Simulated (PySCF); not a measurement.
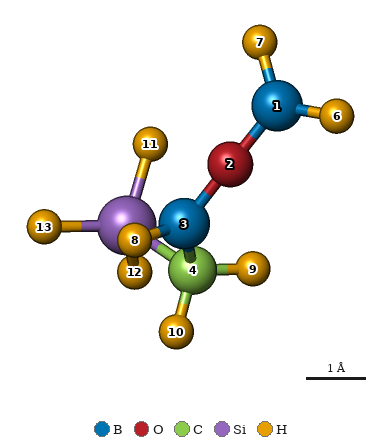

*The input geometry (ball-and-stick view, seen at a tilt; atoms are numbered from 1 in the order of the input).*

**Run report: CH8B2OSi, NMR shielding calculation**

The run: NMR shielding calculation of CH8B2OSi. Method and program: GIAO PBE0/pcSseg-1 NMR shielding, non-relativistic, gas phase (PySCF 2.14.0).

The geometry comes from this level: GFN2-xTB. It belongs to a series of runs on one base structure; here: PBE0/pcSseg-1; level_shift 0.2; guess atom. Figures and captions count atoms from 1; the log counts them from 0 in places.

### The input
```
{"job": {"kind": "nmr", "xc": "PBE0", "basis": "pcSseg-1", "pop": true, "scf": {"level_shift": 0.2, "guess": "atom"}}, "charge": 0, "multiplicity": 1}
B      2.486039     0.824195     0.501405
O      1.518817    -0.037506     0.487094
B      0.522207    -0.875801     0.430993
C     -0.554579    -0.778214    -0.723448
Si    -1.999946     0.343839    -0.196684
H      3.508281     0.564164    -0.030756
H      2.339320     1.857926     1.054721
H      0.418445    -1.687434     1.285192
H     -0.126786    -0.359105    -1.634876
H     -0.960615    -1.756519    -0.976801
H     -1.526334     1.708774     0.050304
H     -2.989250     0.370693    -1.280550
H     -2.639986    -0.174525     1.015678
```

The first line tells a small driver script what to run in PySCF; the rest is the geometry in Å.

Machine: 1 CPU thread, shared host.

Launch command:
```bash
OMP_NUM_THREADS=1 python <driver script> task.json out
```

### What the program printed
```
final grid: 99736 points
cycle   1  E = -456.8551757534  dE =  8.696e-01  |g| = 9.430e-01  |ddm| = 3.052e+00
cycle   2  E = -456.8805280319  dE = -2.535e-02  |g| = 9.385e-01  |ddm| = 1.064e+00
cycle   3  E = -457.0315742686  dE = -1.510e-01  |g| = 1.589e-01  |ddm| = 3.968e-01
cycle   4  E = -457.0382476310  dE = -6.673e-03  |g| = 3.528e-02  |ddm| = 1.454e-01
cycle   5  E = -457.0385277769  dE = -2.801e-04  |g| = 6.843e-03  |ddm| = 3.975e-02
cycle   6  E = -457.0385422782  dE = -1.450e-05  |g| = 2.905e-03  |ddm| = 1.012e-02
cycle   7  E = -457.0385444078  dE = -2.130e-06  |g| = 5.312e-04  |ddm| = 3.339e-03
cycle   8  E = -457.0385445421  dE = -1.343e-07  |g| = 1.606e-04  |ddm| = 1.139e-03
cycle   9  E = -457.0385445594  dE = -1.722e-08  |g| = 5.083e-05  |ddm| = 4.134e-04
cycle  10  E = -457.0385445616  dE = -2.231e-09  |g| = 1.649e-05  |ddm| = 1.549e-04
cycle  11  E = -457.0385445619  dE = -2.948e-10  |g| = 5.760e-06  |ddm| = 5.693e-05
level shift removed, Fock matrix diagonalised once more
converged SCF energy = -457.0385445619

GIAO shielding tensors (ppm)
atom      isotropic    diamagn.    paramagn.     s11        s22        s33       span
  0 B       60.311     195.893    -135.581     14.371     55.314    111.249     96.878
  1 O       12.073     389.075    -377.002   -126.691     46.772    116.138    242.828
  2 B       58.189     195.399    -137.210      3.332     64.323    106.912    103.580
  3 C      178.221     258.461     -80.240    163.176    172.465    199.021     35.845
  4 Si     430.711     879.851    -449.140    404.373    420.630    467.130     62.757
  5 H       26.265      29.540      -3.274     25.663     26.344     26.788      1.125
  6 H       26.264      30.743      -4.479     25.527     26.178     27.087      1.559
  7 H       26.070      29.795      -3.725     23.744     24.916     29.549      5.805
  8 H       31.317      33.220      -1.903     27.812     28.792     37.347      9.535
  9 H       30.921      31.176      -0.255     27.274     28.204     37.283     10.009
 10 H       27.829      29.698      -1.869     24.221     26.435     32.830      8.609
 11 H       27.604      28.593      -0.989     24.448     25.344     33.019      8.571
 12 H       27.704      29.017      -1.313     24.584     25.793     32.736      8.152
```

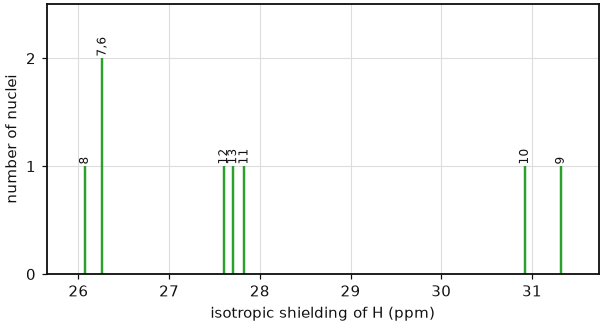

*Isotropic shieldings of the hydrogen nuclei in this fixed geometry, labelled by atom number; shielding grows to the right, so chemical shift grows to the left.*

The least shielded is H8 (26.1 ppm), the most shielded H9 (31.3 ppm).

### Results in brief

| quantity | value |
| --- | --- |
| outcome | converged |
| total energy | −457.038545 hartree |
| HOMO | −8.44 eV |
| LUMO | −0.55 eV |
| dipole moment | 0.65 D |
| isotropic shielding, B | 58.2 to 60.3 ppm |
| isotropic shielding, O | 12.1 ppm |
| isotropic shielding, C | 178.2 ppm |
| isotropic shielding, Si | 430.7 ppm |
| isotropic shielding, H | 26.1 to 31.3 ppm |
| wall time | 12 s |
| peak memory | 0.61 GiB |

### Notes

Settings chosen away from the usual ones: PBE0/pcSseg-1; level_shift 0.2; guess atom.

Hardware used: one thread of Arm Neoverse V1. The machine was shared with other jobs.
